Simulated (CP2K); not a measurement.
# PBE/DZVP-MOLOPT-SR-GTH (core potential) run of BCl2F (dichlorofluoroborane)

Aim: the vertical singlet–triplet gap of BCl2F (dichlorofluoroborane) at PBE/DZVP-MOLOPT-SR-GTH (core potential), from 2 runs. 

The results are computed with CP2K 2026.2.

2 further runs of the same task are left out: 2 set aside as unsound or not needed.

**1. The structure to begin with**

The species is BCl2F (4 atoms), meant as a singlet with charge 0. As SMILES, `FB(Cl)Cl`. The shape is that of a PBE0-D4/def2-TZVP optimisation.

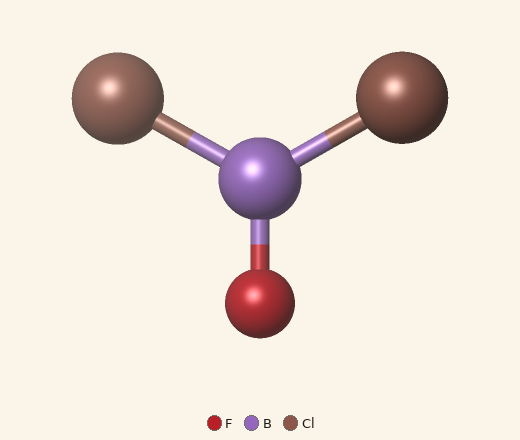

Viewed from a chosen angle; fluorine red, boron purple, chlorine brown.

**2. The energy at PBE/DZVP-MOLOPT-SR-GTH (core potential)**

The input, mol.inp:

```
&FORCE_EVAL
  METHOD Quickstep
  &DFT
    BASIS_SET_FILE_NAME BASIS_MOLOPT
    POTENTIAL_FILE_NAME GTH_POTENTIALS
    &QS
      METHOD GPW
      EPS_DEFAULT 1.0E-10
    &END QS
    &MGRID
      CUTOFF 400
      REL_CUTOFF 50
      NGRIDS 4
    &END MGRID
    &POISSON
      PERIODIC NONE
      POISSON_SOLVER MULTIPOLE
    &END POISSON
    &SCF
      SCF_GUESS ATOMIC
      EPS_SCF 1.0E-06
      MAX_SCF 100
      ADDED_MOS 5
      &DIAGONALIZATION
        ALGORITHM STANDARD
      &END DIAGONALIZATION
      &MIXING
        METHOD DIRECT_P_MIXING
        ALPHA 0.4
      &END MIXING
    &END SCF
    &XC
      &XC_FUNCTIONAL PBE
      &END XC_FUNCTIONAL
    &END XC
    &PRINT
      &MOMENTS
        PERIODIC F
        REFERENCE COM
        MAX_MOMENT 1
      &END MOMENTS
      &MO ON
        ENERGIES T
        OCCUPATION_NUMBERS T
        NDIGITS 6
        &EACH
          QS_SCF 0
        &END EACH
        ADD_LAST NUMERIC
      &END MO
      &HIRSHFELD OFF
      &END HIRSHFELD
    &END PRINT
  &END DFT
  &SUBSYS
    &CELL
      ABC 10 9 8.4
      PERIODIC NONE
    &END CELL
    &COORD
      F      0.114370    -1.165320    -0.781190
      B      0.007910    -0.080610    -0.054040
      Cl    -1.549540     0.373780     0.571420
      Cl     1.427260     0.872140     0.263810
    &END COORD
    &TOPOLOGY
      &CENTER_COORDINATES
      &END CENTER_COORDINATES
    &END TOPOLOGY
    &KIND F
      BASIS_SET DZVP-MOLOPT-SR-GTH-q7
      POTENTIAL GTH-PBE-q7
    &END KIND
    &KIND B
      BASIS_SET DZVP-MOLOPT-SR-GTH-q3
      POTENTIAL GTH-PBE-q3
    &END KIND
    &KIND Cl
      BASIS_SET DZVP-MOLOPT-SR-GTH-q7
      POTENTIAL GTH-PBE-q7
    &END KIND
  &END SUBSYS
&END FORCE_EVAL

&GLOBAL
  PROJECT_NAME mol
  RUN_TYPE ENERGY
  PRINT_LEVEL MEDIUM
&END GLOBAL
```

On the command line:

```bash
$ OMP_NUM_THREADS=1 cp2k.psmp mol.inp > mol.out
```

The log of the run:

```text
CP2K| version string:                                       CP2K version 2026.2
[...]
 GLOBAL| Method name                                                        CP2K
[...]
 GLOBAL| Run type                                                         ENERGY
[...]
 DFT| Spin restricted Kohn-Sham (RKS) calculation                            RKS
 DFT| Multiplicity                                                             1
[...]
 DFT| Charge                                                                   0
[...]
 FUNCTIONAL| PBE:
 QS| Method:                                                                 GPW
[...]
 QS| Density cutoff [a.u.]:                                                200.0
[...]
 QS| Relative density cutoff [a.u.]:                                        25.0
[...]
                             - Atoms:                                          4
[...]
                             - Spherical basis functions:                     52
[...]
 Number of electrons:                                                         24
[...]
     1 P_Mix/Diag. 0.40E+00    0.7     1.43391941       -57.1352197134 -5.71E+01
[...]
    13 DIIS/Diag.  0.42E-06    0.8     0.00000037       -57.1563723416 -6.72E-12
  *** SCF run converged in    13 steps ***
[...]
  Overlap energy of the core charge distribution:               0.00000150192177
  Self energy of the core charge distribution:               -137.79940730078974
  Core Hamiltonian energy:                                     35.67687752763870
  Hartree energy:                                              56.53462454447831
  Exchange-correlation energy:                                -11.56846861485452
  Total energy:                                               -57.15637234160548
[...]
                     Mulliken Population Analysis
 #  Atom  Element  Kind  Atomic population                           Net charge
       1     F        1          7.129140                             -0.129140
       2     B        2          2.806855                              0.193145
       3     Cl       3          7.031854                             -0.031854
       4     Cl       3          7.032151                             -0.032151
 # Total charge                             24.000000                 -0.000000
[...]
  Dipole moment [Debye]
    X= -0.2981757E-01 Y=  0.2694693E+00 Z=  0.1795823E+00  Total=      0.3251962
 ENERGY| Total FORCE_EVAL ( QS ) energy [hartree]            -57.156372341605476
[...]
```

Wall time 11 s (1 thread of Arm Neoverse V2, shared host); peak memory 0.68 GiB.

**3. The triplet at the same level**

The input, job.inp:

```
&GLOBAL
    PROJECT_NAME job
    RUN_TYPE ENERGY
    PRINT_LEVEL MEDIUM
&END

&FORCE_EVAL
    METHOD Quickstep
    &DFT
        BASIS_SET_FILE_NAME BASIS_MOLOPT
        POTENTIAL_FILE_NAME GTH_POTENTIALS
        CHARGE 0
        MULTIPLICITY 3
        UKS T
        &QS
            METHOD GPW
            EPS_DEFAULT 1.0E-10
        &END
        &MGRID
            CUTOFF 400
            REL_CUTOFF 50
            NGRIDS 4
        &END
        &POISSON
            PERIODIC NONE
            POISSON_SOLVER MULTIPOLE
        &END
        &SCF
            SCF_GUESS ATOMIC
            EPS_SCF 1.0E-06
            MAX_SCF 50
            &OT ON
                MINIMIZER DIIS
                PRECONDITIONER FULL_ALL
            &END
            &OUTER_SCF
                EPS_SCF 1.0E-06
                MAX_SCF 10
            &END
        &END
        &XC
            &XC_FUNCTIONAL PBE
            &END
        &END
        &PRINT
            &MOMENTS
                PERIODIC F
                REFERENCE COM
                MAX_MOMENT 1
            &END
            &MO_CUBES
                NLUMO 5
                NHOMO -1
                WRITE_CUBE F
            &END
            &HIRSHFELD OFF
            &END
        &END
    &END
    &SUBSYS
        &CELL
            ABC [angstrom] 10 9 8.4
            PERIODIC NONE
        &END
        &COORD
            F      0.114370    -1.165320    -0.781190
            B      0.007910    -0.080610    -0.054040
            Cl    -1.549540     0.373780     0.571420
            Cl     1.427260     0.872140     0.263810
        &END
        &TOPOLOGY
            &CENTER_COORDINATES
            &END
        &END
        &KIND F
            BASIS_SET DZVP-MOLOPT-SR-GTH-q7
            POTENTIAL GTH-PBE-q7
        &END
        &KIND B
            BASIS_SET DZVP-MOLOPT-SR-GTH-q3
            POTENTIAL GTH-PBE-q3
        &END
        &KIND Cl
            BASIS_SET DZVP-MOLOPT-SR-GTH-q7
            POTENTIAL GTH-PBE-q7
        &END
    &END
&END
```

On the command line:

```bash
$ OMP_NUM_THREADS=1 cp2k.psmp -i job.inp -o job.out
```

The log of the run:

```text
CP2K| version string:                                       CP2K version 2026.2
[...]
 GLOBAL| Method name                                                        CP2K
[...]
 GLOBAL| Run type                                                         ENERGY
[...]
 DFT| Spin unrestricted (spin-polarized) Kohn-Sham calculation               UKS
 DFT| Multiplicity                                                             3
[...]
 DFT| Charge                                                                   0
[...]
 FUNCTIONAL| PBE:
 QS| Method:                                                                 GPW
[...]
 QS| Density cutoff [a.u.]:                                                200.0
[...]
 QS| Relative density cutoff [a.u.]:                                        25.0
[...]
                             - Atoms:                                          4
[...]
                             - Spherical basis functions:                     52
[...]
 Number of electrons:                                                         13
[...]
     1 OT DIIS     0.15E+00    1.2     0.09885737       -55.1687691707 -5.52E+01
[...]
    18 OT DIIS     0.15E+00    1.3     0.00000065       -56.9366550192 -5.71E-09
  *** SCF run converged in    18 steps ***
[...]
  Overlap energy of the core charge distribution:               0.00000150192177
  Self energy of the core charge distribution:               -137.79940730078974
  Core Hamiltonian energy:                                     35.88840105567360
  Hartree energy:                                              56.53879842361284
  Exchange-correlation energy:                                -11.56444869958981
  Total energy:                                               -56.93665501917135
[...]
                     Mulliken Population Analysis
 #  Atom  Element  Kind  Atomic population (alpha,beta) Net charge  Spin moment
       1     F        1         3.628806     3.511406    -0.140212     0.117399
       2     B        2         1.938825     1.110944    -0.049768     0.827881
       3     Cl       3         3.716217     3.188805     0.094978     0.527413
       4     Cl       3         3.716152     3.188845     0.095003     0.527307
 # Total charge and spin       13.000000    11.000000    -0.000000     2.000000
[...]
  Dipole moment [Debye]
    X= -0.1210559E+00 Y=  0.1226411E+01 Z=  0.8252201E+00  Total=      1.4831478
[...]
 HOMO - LUMO gap [eV] :    0.312587
 ENERGY| Total FORCE_EVAL ( QS ) energy [hartree]            -56.936655019171354
[...]
```

Run time: 90 s. Hardware: 1 thread of Arm Neoverse V2, shared host; peak memory 0.86 GiB.

**4. Summary of results**

At PBE/DZVP-MOLOPT-SR-GTH (core potential):

| quantity | value |
| --- | --- |
| singlet: total energy | -57.15637 Eh |
| singlet: dipole moment | 0.33 D |
| singlet: HOMO energy | -7.82 eV |
| singlet: LUMO energy | -1.93 eV |
| singlet: HOMO–LUMO gap | 5.89 eV |
| triplet: total energy | -56.93666 Eh |
| triplet: dipole moment | 1.48 D |
| triplet: HOMO energy (highest over α and β) | -1.93 eV |
| triplet: ⟨S²⟩ | 2.005 |
| vertical energy of the triplet above the singlet | 5.979 eV |

What this shows: At this shape the triplet lies 5.98 eV (577 kJ/mol) above the singlet.
